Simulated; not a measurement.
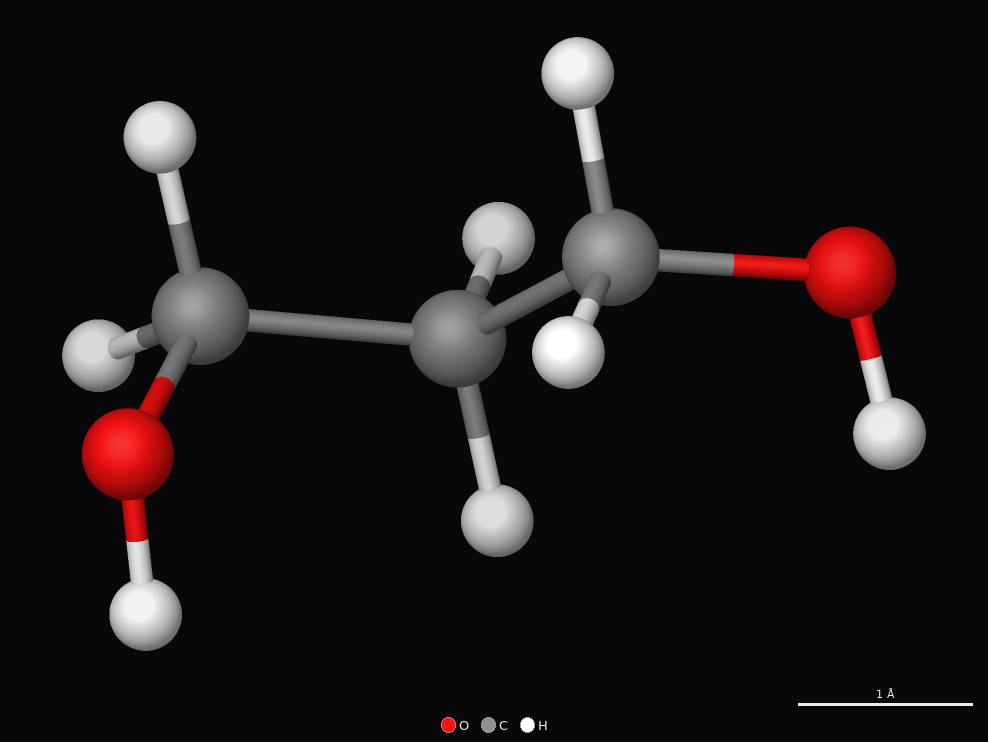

The picture shows the input geometry.

Input file:

```yaml
crystal:
  periodic: [false, false, false]
  atoms:
    - {symbol: O, position_ang: [-1.700592, -0.005562, 1.174732]}
    - {symbol: C, position_ang: [-0.319177, -0.261569, 1.337748]}
    - {symbol: C, position_ang: [0.525959, 0.253335, 0.187809]}
    - {symbol: C, position_ang: [0.197194, -0.412144, -1.135368]}
    - {symbol: O, position_ang: [1.011347, 0.045130, -2.196203]}
    - {symbol: H, position_ang: [-1.835242, 0.945156, 1.200315]}
    - {symbol: H, position_ang: [0.046427, 0.153773, 2.286011]}
    - {symbol: H, position_ang: [-0.229951, -1.349383, 1.408956]}
    - {symbol: H, position_ang: [1.584754, 0.091437, 0.416296]}
    - {symbol: H, position_ang: [0.389791, 1.340488, 0.098056]}
    - {symbol: H, position_ang: [-0.867339, -0.285277, -1.365605]}
    - {symbol: H, position_ang: [0.383971, -1.487102, -1.061150]}
    - {symbol: H, position_ang: [0.812838, 0.971718, -2.351577]}
basis:
  gaussian: {orbitals: "6-31G*"}
hamiltonian: {xc: {name: PBE}, dispersion: d3bjatm}
md: {timestep: 2 fs, n_steps: 20, ensemble: nve, temperature: 500, initial_velocities: maxwell_boltzmann, seed: 869}
```

Command:

```sh
dft run in.yaml --threads 4 --pin off --events-out ev --progress --plain --max-ram 10444MiB
```

Result (its end):

```
mean field -7325.54096571 eV, -269.2086650600 hartree, gradient 1.1e-5 eV, S^2 0.000000; 1 other end points of the search recorded, 0 dependent functions left out
the calculation of the forces begins
reference -7325.54098827 eV, -269.2086658889 hartree; 21, 21 occupied and 70, 70 virtual orbitals, 1131 factors
md step    20: t =    40.00 fs  T =   318.6 K  F+E_penalty+E_count = -7325.76542512 eV  E_kin = 0.452965 eV  conserved = -7325.31246054 eV  (48 SCF iters, 3 dispersion substeps)
Total energy: -7325.76544768 eV, -269.2169146199 hartree
Atom 0 at    -1.736522    -0.062419     1.264998 Å, force    -0.631609     0.710549    -0.219078 eV/Å
Atom 1 at    -0.328266    -0.266068     1.319763 Å, force    -0.029832     0.383662     1.046046 eV/Å
Atom 2 at     0.504624     0.320773     0.196514 Å, force     0.612758    -1.265146    -0.575660 eV/Å
Atom 3 at     0.149775    -0.328439    -1.157539 Å, force     0.597061     1.895264    -0.703091 eV/Å
Atom 4 at     1.110837    -0.036486    -2.285584 Å, force    -1.052271    -0.473375     1.537446 eV/Å
Atom 5 at    -1.961247     0.904633     1.430731 Å, force     0.634710    -1.121328    -0.212329 eV/Å
Atom 6 at     0.072221     0.172399     2.253019 Å, force     0.064280    -0.052757     0.290696 eV/Å
Atom 7 at    -0.167977    -1.360659     1.413719 Å, force    -0.177659     0.134522    -0.210978 eV/Å
Atom 8 at     1.570145     0.112073     0.485841 Å, force    -0.392971     0.270686    -0.385911 eV/Å
Atom 9 at     0.333834     1.384856     0.140435 Å, force     0.123255     0.975352     0.056617 eV/Å
Atom 10 at    -0.860570     0.060831    -1.410299 Å, force     0.092914    -0.277723    -0.209839 eV/Å
Atom 11 at     0.055837    -1.391687    -0.968763 Å, force     0.360487    -0.724571    -0.617063 eV/Å
Atom 12 at     1.161731     0.948846    -2.352667 Å, force    -0.201124    -0.455133     0.203143 eV/Å
Dipole moment:     0.003577     0.503977     0.302064 e Å
```

Self-consistency was reached.

Timing: the calculation behind this (13 atoms in its input) took 22 s of wall time on 4 threads of Arm Neoverse V1. The host was shared, so the time is rough. The program was a development build.
